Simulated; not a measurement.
# LiReC4: from a guess to a relaxed structure, part 2 of 4

The task: take a trial cell of LiReC4 to zero force and stress.

DFT PBE, scalar-relativistic, plane waves, PAW. The steps go on from the part before.

## Step 3: A loose first relaxation

File input.yaml:

```yaml
crystal:
  lattice:
    - [2.22184862, 1.2827849, 4.21417922]
    - [-2.22184862, 1.2827849, 4.21417922]
    - [0.0, -2.5655698, 4.21417922]
  atoms:
    - { symbol: Li, position: [0.53630956, 0.53630956, 0.53630956] }
    - { symbol: Re, position: [0.74124686, 0.74124686, 0.74124686] }
    - { symbol: C, position: [0.18909551, 0.67521851, 0.18909551] }
    - { symbol: C, position: [0.18909551, 0.18909551, 0.67521851] }
    - { symbol: C, position: [0.67521851, 0.18909551, 0.18909551] }
    - { symbol: C, position: [0.32448182, 0.32448182, 0.32448182] }
basis:
  ecutwfc: 420
kpoints:
  mp_grid: { grid: [6, 6, 6] }
hamiltonian:
  xc: pbe
scf:
  occupations: { method: gaussian, width: 0.1 }
  lower_state_search: "off"
output:
  forces: true
  stress: true
  eigenvalues: true
relax:
  adjacent_minimum: "off"
  f_tol: 0.04
  max_steps: 70
  cell: { stress_tol: 0.4 }
```

On the command line:

```
$ dft run input.yaml --threads 1 --pin off --max-ram 2560MiB --backend cpu --events-out ev --progress --plain --runs-dir out
```

Output:

```text
Warning: RAYON_NUM_THREADS=1 ignored (pool sized by the plan → 1); use --threads N
Engine: dft, x86_64-unknown-linux-gnu
Pseudopotentials: kind: paw
Pseudopotential: Li, paw, valence charge 3, recommended cutoff 420 eV (normal), Li.paw
Pseudopotential: Re, paw, valence charge 15, recommended cutoff 420 eV (normal), Re.paw
Pseudopotential: C, paw, valence charge 4, recommended cutoff 420 eV (normal), C.paw
Functional definition: PBE
  parameter kappa = 0.804
  parameter beta = 0.06672455060314922
  exchange = pbe_x(kappa = kappa, mu = beta*pi^2/3)
  correlation = pbe_c(beta = beta)
Crystal: 6 atoms, lattice volume = 72.066 Å³
Basis set: ecut = 420 eV, 1401 PW (Γ), exchange–correlation on 72×72×72 points (8 copies of the dense FFT grid, shifted against one another)
Bands: 23, of which v1, the nominal top of the filled ones, is band 17 counted from 1 (16 counted from 0)
Symmetry: 6 space group operations
Space group: R3m (ITA 160), of the structure as read, at distance tolerance 4.2e-5 Å
k-points: 32 of 216 (time reversal used)
Non-local potential: Li, projectors of the file, l = 0: 3, l = 1: 2, l = 2: 1
Non-local potential: Re, projectors of the file, l = 0: 3, l = 1: 2, l = 2: 2, l = 3: 1
Non-local potential: C, projectors of the file, l = 0: 2, l = 1: 2, l = 2: 1
PAW form: soft (Blöchl's): semilocal exchange-correlation on the pseudo side does not see the compensation charge
PAW one-centre angular grid: Li, 110 points (default); XC on 64 Gauss nodes
PAW one-centre angular grid: Re, 590 points (default); XC on 64 Gauss nodes
PAW one-centre angular grid: C, 110 points (default); XC on 64 Gauss nodes
Initial density: superposition of atomic densities (neutral atoms: chi_scale 0, normalization atom), corrected by the library's trained network
Initial wavefunctions: pseudopotential atomic-orbital guess
Functional: x = pbe(κ = 0.804, μ = 0.2195149727645171), c = pbe(β = 0.06672455060314922)
SCF iter   1: F=—  HF=-12063.742570 eV  |F-HF|=—  |Δ(HF+E_count)|=         —  Δρ=1.43e-2  dr2=1.30e-1  ethr=1.77e-3  ⟨swp⟩=5.5  Hψ=3211  notcnv=0
preconditioner: auto → Kerker (q_TF=auto, 2.407 Å⁻¹)  [metal: Δε(μ)=0.021 eV  Ē_g=8.657 eV  σ=0.100 eV  W_gap=0.12  n_scr=14 (ndim 8)  ℏωp=21.4 eV  f_vac=0.003  D(μ)=3.83/eV (n_scr^D=34)]
SCF iter   2: F=—  HF=-12063.734243 eV  |F-HF|=—  |Δ(HF+E_count)|=   8.33e-3  Δρ=7.63e-3  dr2=3.89e-2  ethr=3.82e-4  ⟨swp⟩=1.0  Hψ=992  notcnv=0
SCF iter   3: F=—  HF=-12063.731986 eV  |F-HF|=—  |Δ(HF+E_count)|=   2.26e-3  Δρ=1.40e-3  dr2=2.21e-3  ethr=1.15e-4  ⟨swp⟩=2.7  Hψ=1029  notcnv=0
SCF iter   4: F=—  HF=-12063.732453 eV  |F-HF|=—  |Δ(HF+E_count)|=   4.67e-4  Δρ=5.37e-4  dr2=2.79e-4  ethr=6.49e-6  ⟨swp⟩=2.2  Hψ=1004  notcnv=0
SCF iter   5: F=—  HF=-12063.732588 eV  |F-HF|=—  |Δ(HF+E_count)|=   1.36e-4  Δρ=1.53e-4  dr2=2.79e-5  ethr=8.21e-7  ⟨swp⟩=2.0  Hψ=980  notcnv=0
SCF iter   6: F=—  HF=-12063.732612 eV  |F-HF|=—  |Δ(HF+E_count)|=   2.35e-5  Δρ=4.40e-5  dr2=2.62e-6  ethr=8.22e-8  ⟨swp⟩=2.0  Hψ=994  notcnv=0
SCF iter   7: F=—  HF=-12063.732613 eV  |F-HF|=—  |Δ(HF+E_count)|=   1.40e-6  Δρ=1.36e-5  dr2=2.06e-7  ethr=7.72e-9  ⟨swp⟩=2.0  Hψ=989  notcnv=0
SCF iter   8: F=-12063.732613 eV  HF=-12063.732613 eV  |F-HF|=1.50e-8  |Δ(HF+E_count)|=   1.71e-7  Δρ=3.69e-6  dr2=1.34e-8  ethr=2.94e-10  ⟨swp⟩=7.8  Hψ=2824  notcnv=0
SCF 1 converged in 8 iterations: F = -12063.732613 eV  dr2 = 1.34e-8
relax step   1: F+E_penalty+E_count = -12063.73261320 eV  Δ(F+E_penalty+E_count) = +0.000e0 eV  max|allowed force component| = 6.564e0 eV/Å  Δτ_max = 0.0000 Å  P = +7.928 GPa  Ω = 72.066 Å³  (8 SCF iters, dr2 threshold 1.00e-7 eV, accepted)
[... from here on, the SCF cycles and remarks between the steps are left out ...]
relax step   2: F+E_penalty+E_count = -12065.61069032 eV  Δ(F+E_penalty+E_count) = -1.878e0 eV  max|allowed force component| = 2.825e0 eV/Å  Δτ_max = 0.1926 Å  P = +4.940 GPa  Ω = 68.664 Å³  energy of the carried Pulay correction = +6.577e-3 eV  (7 SCF iters, dr2 threshold 6.00e-7 eV, accepted)
relax step   3: F+E_penalty+E_count = -12066.17619659 eV  Δ(F+E_penalty+E_count) = -5.655e-1 eV  max|allowed force component| = 1.355e0 eV/Å  Δτ_max = 0.1950 Å  P = +1.660 GPa  Ω = 69.255 Å³  energy of the carried Pulay correction = +5.413e-3 eV  (8 SCF iters, dr2 threshold 6.00e-7 eV, accepted)
relax step   4: F+E_penalty+E_count = -12066.40388953 eV  Δ(F+E_penalty+E_count) = -2.277e-1 eV  max|allowed force component| = 5.955e-1 eV/Å  Δτ_max = 0.0548 Å  P = -0.042 GPa  Ω = 69.437 Å³  energy of the carried Pulay correction = +5.054e-3 eV  (8 SCF iters, dr2 threshold 6.00e-7 eV, accepted)
relax step   5: F+E_penalty+E_count = -12066.65098757 eV  Δ(F+E_penalty+E_count) = -2.471e-1 eV  max|allowed force component| = 1.656e0 eV/Å  Δτ_max = 0.0607 Å  P = +4.305 GPa  Ω = 66.908 Å³  energy of the carried Pulay correction = +1.010e-2 eV  (7 SCF iters, dr2 threshold 6.00e-7 eV, accepted)
relax step   6: F+E_penalty+E_count = -12066.94702578 eV  Δ(F+E_penalty+E_count) = -2.960e-1 eV  max|allowed force component| = 5.724e-1 eV/Å  Δτ_max = 0.1073 Å  P = +3.480 GPa  Ω = 66.034 Å³  energy of the carried Pulay correction = +1.188e-2 eV  (8 SCF iters, dr2 threshold 6.00e-7 eV, accepted)
relax step   7: F+E_penalty+E_count = -12066.53063589 eV  Δ(F+E_penalty+E_count) = +4.164e-1 eV  max|allowed force component| = 7.353e-1 eV/Å  Δτ_max = 0.1749 Å  P = -21.638 GPa  Ω = 70.414 Å³  energy of the carried Pulay correction = +3.155e-3 eV  (7 SCF iters, dr2 threshold 6.00e-7 eV, rejected (line search))
relax step   8: F+E_penalty+E_count = -12067.09833529 eV  Δ(F+E_penalty+E_count) = -1.513e-1 eV  max|allowed force component| = 1.235e0 eV/Å  Δτ_max = 0.0868 Å  P = -2.970 GPa  Ω = 66.129 Å³  energy of the carried Pulay correction = +1.169e-2 eV  (9 SCF iters, accepted)
relax step   9: F+E_penalty+E_count = -12067.33048925 eV  Δ(F+E_penalty+E_count) = -2.322e-1 eV  max|allowed force component| = 1.019e0 eV/Å  Δτ_max = 0.0976 Å  P = -5.726 GPa  Ω = 65.160 Å³  energy of the carried Pulay correction = +1.369e-2 eV  (6 SCF iters, dr2 threshold 6.00e-7 eV, accepted)
relax step  10: F+E_penalty+E_count = -12067.74551036 eV  Δ(F+E_penalty+E_count) = -4.150e-1 eV  max|allowed force component| = 7.253e-1 eV/Å  Δτ_max = 0.1473 Å  P = -8.142 GPa  Ω = 62.835 Å³  energy of the carried Pulay correction = +1.862e-2 eV  (7 SCF iters, dr2 threshold 6.00e-7 eV, accepted)
relax step  11: F+E_penalty+E_count = -12067.72278540 eV  Δ(F+E_penalty+E_count) = +2.272e-2 eV  max|allowed force component| = 4.125e0 eV/Å  Δτ_max = 0.1361 Å  P = +13.300 GPa  Ω = 57.692 Å³  energy of the carried Pulay correction = +3.015e-2 eV  (7 SCF iters, dr2 threshold 6.00e-7 eV, rejected (line search))
relax step  12: F+E_penalty+E_count = -12068.03345461 eV  Δ(F+E_penalty+E_count) = -2.879e-1 eV  max|allowed force component| = 7.028e-1 eV/Å  Δτ_max = 0.0929 Å  P = -0.210 GPa  Ω = 60.783 Å³  energy of the carried Pulay correction = +2.311e-2 eV  (9 SCF iters, accepted)
relax step  13: F+E_penalty+E_count = -12068.22799089 eV  Δ(F+E_penalty+E_count) = -1.945e-1 eV  max|allowed force component| = 6.020e-1 eV/Å  Δτ_max = 0.0975 Å  P = +0.787 GPa  Ω = 60.023 Å³  energy of the carried Pulay correction = +2.481e-2 eV  (7 SCF iters, dr2 threshold 6.00e-7 eV, accepted)
relax step  14: F+E_penalty+E_count = -12068.38972629 eV  Δ(F+E_penalty+E_count) = -1.617e-1 eV  max|allowed force component| = 9.046e-1 eV/Å  Δτ_max = 0.1150 Å  P = +5.178 GPa  Ω = 60.018 Å³  energy of the carried Pulay correction = +2.482e-2 eV  (7 SCF iters, dr2 threshold 6.00e-7 eV, accepted)
relax step  15: F+E_penalty+E_count = -12068.49871185 eV  Δ(F+E_penalty+E_count) = -1.090e-1 eV  max|allowed force component| = 3.156e-1 eV/Å  Δτ_max = 0.0315 Å  P = +2.003 GPa  Ω = 61.403 Å³  energy of the carried Pulay correction = +2.174e-2 eV  (6 SCF iters, dr2 threshold 6.00e-7 eV, accepted)
relax step  16: F+E_penalty+E_count = -12068.53251211 eV  Δ(F+E_penalty+E_count) = -3.380e-2 eV  max|allowed force component| = 3.409e-1 eV/Å  Δτ_max = 0.0343 Å  P = +0.140 GPa  Ω = 63.283 Å³  energy of the carried Pulay correction = +1.766e-2 eV  (6 SCF iters, dr2 threshold 6.00e-7 eV, accepted)
relax step  17: F+E_penalty+E_count = -12068.53636339 eV  Δ(F+E_penalty+E_count) = -3.851e-3 eV  max|allowed force component| = 9.096e-2 eV/Å  Δτ_max = 0.0127 Å  P = +0.051 GPa  Ω = 62.901 Å³  energy of the carried Pulay correction = +1.848e-2 eV  (6 SCF iters, dr2 threshold 6.00e-7 eV, accepted)
relax step  18: F+E_penalty+E_count = -12068.53663837 eV  Δ(F+E_penalty+E_count) = -2.750e-4 eV  max|allowed force component| = 3.356e-2 eV/Å  Δτ_max = 0.0041 Å  P = -0.054 GPa  Ω = 62.982 Å³  energy of the carried Pulay correction = +1.830e-2 eV  (6 SCF iters, dr2 threshold 5.17e-7 eV, accepted)
relax step  19: F+E_penalty+E_count = -12068.75393047 eV  Δ(F+E_penalty+E_count) = -2.173e-1 eV  max|allowed force component| = 7.711e-2 eV/Å  Δτ_max = 0.0000 Å  P = +2.777 GPa  Ω = 62.982 Å³  stress off target by 8.69e0 GPa  SCF on the basis re-selected at this cell (its energy is not comparable with the rows above)  (7 SCF iters)
relax step  20: F+E_penalty+E_count = -12068.86775173 eV  Δ(F+E_penalty+E_count) = -1.138e-1 eV  max|allowed force component| = 2.024e-1 eV/Å  Δτ_max = 0.0176 Å  P = +2.600 GPa  Ω = 64.472 Å³  energy of the carried Pulay correction = -4.014e-3 eV  (6 SCF iters, dr2 threshold 6.00e-7 eV, accepted)
relax step  21: F+E_penalty+E_count = -12068.95077804 eV  Δ(F+E_penalty+E_count) = -8.303e-2 eV  max|allowed force component| = 3.352e-1 eV/Å  Δτ_max = 0.0241 Å  P = +1.794 GPa  Ω = 66.148 Å³  energy of the carried Pulay correction = -8.339e-3 eV  (6 SCF iters, dr2 threshold 6.00e-7 eV, accepted)
relax step  22: F+E_penalty+E_count = -12069.00920483 eV  Δ(F+E_penalty+E_count) = -5.843e-2 eV  max|allowed force component| = 3.986e-2 eV/Å  Δτ_max = 0.0228 Å  P = +0.837 GPa  Ω = 67.411 Å³  energy of the carried Pulay correction = -1.179e-2 eV  (7 SCF iters, dr2 threshold 6.00e-7 eV, accepted)
relax step  23: F+E_penalty+E_count = -12069.01545187 eV  Δ(F+E_penalty+E_count) = -6.247e-3 eV  max|allowed force component| = 8.593e-2 eV/Å  Δτ_max = 0.0257 Å  P = +0.366 GPa  Ω = 68.537 Å³  energy of the carried Pulay correction = -1.469e-2 eV  (6 SCF iters, dr2 threshold 6.00e-7 eV, accepted)
relax step  24: F+E_penalty+E_count = -12069.01542140 eV  Δ(F+E_penalty+E_count) = +3.047e-5 eV  max|allowed force component| = 2.431e-1 eV/Å  Δτ_max = 0.0078 Å  P = -0.531 GPa  Ω = 68.636 Å³  energy of the carried Pulay correction = -1.479e-2 eV  (5 SCF iters, dr2 threshold 6.00e-7 eV, accepted)
relax step  25: F+E_penalty+E_count = -12069.01652719 eV  Δ(F+E_penalty+E_count) = -1.106e-3 eV  max|allowed force component| = 2.996e-2 eV/Å  Δτ_max = 0.0111 Å  P = -0.019 GPa  Ω = 68.628 Å³  energy of the carried Pulay correction = -1.477e-2 eV  (5 SCF iters, dr2 threshold 6.00e-7 eV, accepted)
relax step  26: F+E_penalty+E_count = -12069.07296580 eV  Δ(F+E_penalty+E_count) = -5.644e-2 eV  max|allowed force component| = 2.933e-2 eV/Å  Δτ_max = 0.0000 Å  P = +0.804 GPa  Ω = 68.628 Å³  stress off target by 2.02e0 GPa  SCF on the basis re-selected at this cell (its energy is not comparable with the rows above)  (7 SCF iters)
relax step  27: F+E_penalty+E_count = -12069.08195264 eV  Δ(F+E_penalty+E_count) = -8.987e-3 eV  max|allowed force component| = 4.426e-2 eV/Å  Δτ_max = 0.0201 Å  P = +0.242 GPa  Ω = 69.804 Å³  energy of the carried Pulay correction = -2.874e-3 eV  (5 SCF iters, dr2 threshold 6.00e-7 eV, accepted)
relax step  28: F+E_penalty+E_count = -12069.06951473 eV  Δ(F+E_penalty+E_count) = +1.244e-2 eV  max|allowed force component| = 6.566e-1 eV/Å  Δτ_max = 0.0161 Å  P = -0.688 GPa  Ω = 70.337 Å³  energy of the carried Pulay correction = -4.325e-3 eV  (6 SCF iters, dr2 threshold 6.00e-7 eV, rejected (line search))
relax step  29: F+E_penalty+E_count = -12069.08234850 eV  Δ(F+E_penalty+E_count) = -3.959e-4 eV  max|allowed force component| = 3.201e-3 eV/Å  Δτ_max = 0.0026 Å  P = +0.095 GPa  Ω = 70.097 Å³  energy of the carried Pulay correction = -3.645e-3 eV  (8 SCF iters, accepted)
relax step  30: F+E_penalty+E_count = -12069.08655694 eV  Δ(F+E_penalty+E_count) = -4.208e-3 eV  max|allowed force component| = 4.015e-3 eV/Å  Δτ_max = 0.0000 Å  P = +0.112 GPa  Ω = 70.097 Å³  stress off target by 4.24e-1 GPa  SCF on the basis re-selected at this cell (its energy is not comparable with the rows above)  (6 SCF iters)
relax step  31: F+E_penalty+E_count = -12069.08639560 eV  Δ(F+E_penalty+E_count) = +1.613e-4 eV  max|allowed force component| = 5.396e-3 eV/Å  Δτ_max = 0.0045 Å  P = +0.020 GPa  Ω = 70.411 Å³  energy of the carried Pulay correction = -7.541e-4 eV  (5 SCF iters, dr2 threshold 4.50e-7 eV, accepted)
relax step  32: F+E_penalty+E_count = -12069.08717568 eV  Δ(F+E_penalty+E_count) = -7.801e-4 eV  max|allowed force component| = 5.529e-3 eV/Å  Δτ_max = 0.0000 Å  P = +0.022 GPa  Ω = 70.411 Å³  stress off target by 4.53e-2 GPa  SCF on the basis re-selected at this cell (its energy is not comparable with the rows above)  (5 SCF iters)
basis re-selected at this cell: Δ(F+E_penalty+E_count) = -7.801e-4 eV, ΔP = +0.003 GPa vs the last step (what re-selecting the basis moved, of the pressure what is left beyond the Pulay correction that the steps carried, after the strain that the cell walked since its last selection, with what the two solves' SCF thresholds leave and, on support functions, any second-order correction that the steps lacked; it is no measure of the basis error at this ecutwfc). This SCF's stress stands 4.53e-2 GPa from its target on what of the cell is left free (relax.cell.stress_tol is 4.00e-1 GPa) and its largest allowed force component is 5.53e-3 eV/Å (relax.f_tol is 4.00e-2 eV/Å): within both
SCF converged after 5 iterations
Free energy (F): -12069.087176 eV
Harris-Foulkes:  -12069.087176 eV  (|F-HF|=8.44e-10)
Internal energy: -12069.083222 eV  (E = F + TS)
E sigma→0 (E₀):  -12069.085199 eV
Entropy (-TS):   -0.003953 eV (-0.659 meV/atom)
Fermi energy:    9.498977 eV
--- Per-component energies (eV) ---
  E_band       = -376.925643
  E_kinetic    = 922.944886
  E_local      = -3160.981387  (includes V_loc(G=0)·N_el)
  E_nonlocal   = 124.876327
  E_hartree    = 1235.682154
  E_xc         = -604.834808
  E_vxc        = -553.565711  (∫ρ·V_xc dr)
  E_paw        = -9076.390056  (= ΣΔE_a)
  E_vpaw       = -181.564703  (= ΣTr[D̂ρ^β])
  E_aug_tail   = -0.000040  (compensation charges beyond the density's cutoff)
  E_ewald      = -1510.380298
  E_smearing   = -0.003953  (= −TS)
  E_closure    = 0.000000  (closes the sum)
  Σ components = -12069.087176   (vs F -12069.087176, Δ=0.00e0)
--- Forces (eV/Å), atoms counted from 1 ---
  atom   1  Li    -0.00000000    -0.00000000     0.00108323
  atom   2  Re    -0.00000000     0.00000000     0.00009202
  atom   3  C     -0.00161453     0.00093215     0.00145271
  atom   4  C      0.00000000    -0.00186429     0.00145271
  atom   5  C      0.00161453     0.00093215     0.00145271
  atom   6  C      0.00000000     0.00000000    -0.00552851
  max |Σ_I F_I| component: 4.88e-6 eV/Å
--- Stress (GPa, compression-positive) ---
        0.010795      -0.000000       0.000000
       -0.000000       0.010795      -0.000000
        0.000000      -0.000000       0.045298
  P = ⅓ Tr σ = 0.0223 GPa (0.223 kbar)
--- Band table (eV; the first three rows and the last of 32) ---
  k-point 0: bands = ["-71.1787", "-37.2819", "-33.2349", "-33.2349", "-32.9578", "-11.6297", "-5.6079", "-0.7285", "-0.1233", "-0.1233", "0.5658", "0.5658", "5.2775", "5.3378", "5.3378", "7.3171", "10.0139", "10.8339", "10.8339", "13.6111", "13.9893", "13.9893", "14.6031"]
  k-point 1: bands = ["-71.1782", "-37.2815", "-33.2528", "-33.2393", "-32.9550", "-11.3783", "-6.1974", "-1.1503", "-1.0085", "-0.1269", "1.8251", "1.9627", "4.5427", "5.6276", "5.8751", "7.6230", "8.9024", "10.7447", "11.5553", "13.2978", "13.3043", "14.4823", "15.0634"]
  k-point 2: bands = ["-71.1774", "-37.2808", "-33.2880", "-33.2479", "-32.9497", "-10.7043", "-7.4603", "-1.7235", "-1.4468", "0.5383", "2.9850", "3.4508", "4.3281", "6.4148", "6.6488", "7.7848", "8.3840", "10.5795", "11.4315", "11.5684", "12.1714", "14.5199", "15.0994"]
  k-point 31: bands = ["-71.1787", "-37.2819", "-33.2349", "-33.2349", "-32.9578", "-11.6286", "-5.6093", "-0.7696", "-0.1232", "-0.1232", "0.5649", "0.5649", "5.3466", "5.3466", "5.7194", "7.2185", "9.2596", "10.7992", "10.7992", "12.8074", "13.9276", "13.9276", "17.4099"]
--- Relaxed structure (28 steps of the walk, 25 accepted, 4 SCFs on fresh bases) ---
  F+E_penalty+E_count = -12069.08717568 eV   max|allowed force component| = 5.529e-3 eV/Å   (the final SCF, on the basis selected at the relaxed cell)
  cell:  # Å, volume = 70.4113 Å³
    - [1.7986724541554167, 1.0384640255905948, 6.282716444212958]
    - [-1.7986724541554167, 1.0384640255905948, 6.282716444212958]
    - [3.61667546040803e-17, -2.0769280511811896, 6.282716444212958]
  atoms:
    - { symbol: Li, position: [0.5452318528069859, 0.5452318528069859, 0.5452318528069859] }
    - { symbol: Re, position: [0.7477212999165606, 0.7477212999165606, 0.7477212999165606] }
    - { symbol: C, position: [0.16085245480443436, 0.7363696244550999, 0.1608524548044345] }
    - { symbol: C, position: [0.16085245480443447, 0.16085245480443447, 0.7363696244550999] }
    - { symbol: C, position: [0.7363696244550999, 0.16085245480443436, 0.1608524548044345] }
    - { symbol: C, position: [0.30442008321248426, 0.30442008321248426, 0.30442008321248426] }
```

Run time: 6.2 min. Hardware: 1 thread of Intel Xeon at 2.50GHz (Skylake/Cascade Lake), shared host; peak memory 0.47 GiB.

Step by step:

| step | E - E(step 1) (eV/cell) | largest force component (eV/Å) | pressure (GPa) | volume (Å³) |
| --- | --- | --- | --- | --- |
| 1 | 0.0000 | 6.5643 | 7.93 | 72.07 |
| 2 | -1.8781 | 2.8245 | 4.94 | 68.66 |
| 3 | -2.4436 | 1.3550 | 1.66 | 69.25 |
| 4 | -2.6713 | 0.5955 | -0.04 | 69.44 |
| 5 | -2.9184 | 1.6558 | 4.30 | 66.91 |
| 6 | -3.2144 | 0.5724 | 3.48 | 66.03 |
| 7 | -2.7980 | 0.7353 | -21.64 | 70.41 |
| 8 | -3.3657 | 1.2354 | -2.97 | 66.13 |
| 9 | -3.5979 | 1.0190 | -5.73 | 65.16 |
| 10 | -4.0129 | 0.7253 | -8.14 | 62.83 |
| 11 | -3.9902 | 4.1253 | 13.30 | 57.69 |
| 12 | -4.3008 | 0.7028 | -0.21 | 60.78 |
| 13 | -4.4954 | 0.6020 | 0.79 | 60.02 |
| 14 | -4.6571 | 0.9046 | 5.18 | 60.02 |
| 15 | -4.7661 | 0.3156 | 2.00 | 61.40 |
| 16 | -4.7999 | 0.3409 | 0.14 | 63.28 |
| 17 | -4.8037 | 0.0910 | 0.05 | 62.90 |
| 18 | -4.8040 | 0.0336 | -0.05 | 62.98 |
| 19 | -5.0213 | 0.0771 | 2.78 | 62.98 |
| 20 | -5.1351 | 0.2024 | 2.60 | 64.47 |
| 21 | -5.2182 | 0.3352 | 1.79 | 66.15 |
| 22 | -5.2766 | 0.0399 | 0.84 | 67.41 |
| 23 | -5.2828 | 0.0859 | 0.37 | 68.54 |
| 24 | -5.2828 | 0.2431 | -0.53 | 68.64 |
| 25 | -5.2839 | 0.0300 | -0.02 | 68.63 |
| 26 | -5.3404 | 0.0293 | 0.80 | 68.63 |
| 27 | -5.3493 | 0.0443 | 0.24 | 69.80 |
| 28 | -5.3369 | 0.6566 | -0.69 | 70.34 |
| 29 | -5.3497 | 0.0032 | 0.10 | 70.10 |
| 30 | -5.3539 | 0.0040 | 0.11 | 70.10 |
| 31 | -5.3538 | 0.0054 | 0.02 | 70.41 |
| 32 | -5.3546 | 0.0055 | 0.02 | 70.41 |

Step 1 is the start. Steps 19, 26, 30, 32 each repeat the geometry before them on a plane-wave basis chosen anew, so the energy can jump there without any move. Steps 7, 11, 28 were tried and not accepted.

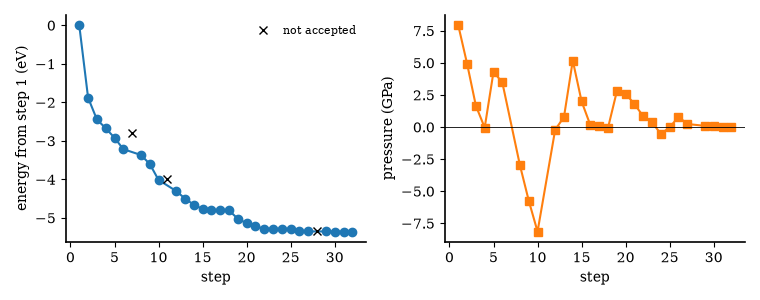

Energy and pressure along the relaxation.

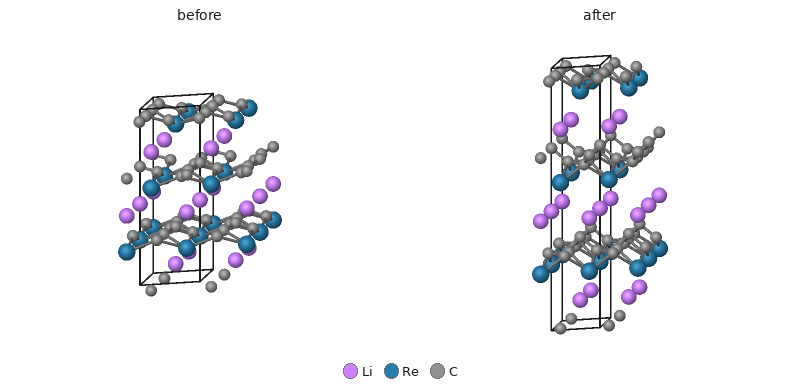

The structure before (left) and after (right) the relaxation, drawn at the same scale.

Lengths and angles in the start's conventional setting:

|  | before | after | change |
| --- | --- | --- | --- |
| a (Å) | 4.444 | 3.597 | -19.0 % |
| b (Å) | 4.444 | 3.597 | -19.0 % |
| c (Å) | 12.643 | 18.848 | +49.1 % |
| volume (Å³/atom) | 12.01 | 11.74 | -2.3 % |
| shortest distance (Å) | 1.292 | 1.502 | +16.3 % |
| space group (0.01 Å) | R3m | R3m | same |

Forces and stress were held to the start's 6 operations: a distortion of lower symmetry was not tested.

(Continued in part 3 of 4.)
